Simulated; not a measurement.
```xyz
2
charge 0, multiplicity 4
Li    0.0241    0.0435   -0.9391
C    -0.0016    0.0254    0.9774
```

Geometry: a fixed input geometry, not necessarily a minimum.

Work out the structure from the coordinates.

Formula CLi. Its SMILES string is `[Li][C]`. It is an open-shell species.

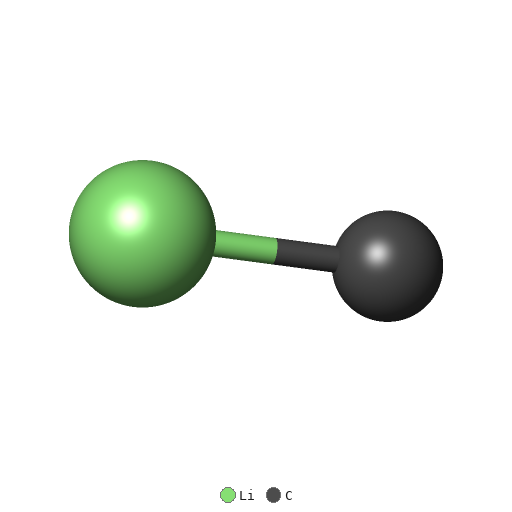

The spin state was imposed, and no run here compares it with a lower spin, which may lie lower.

Simulated data, not a measurement (program: the program).
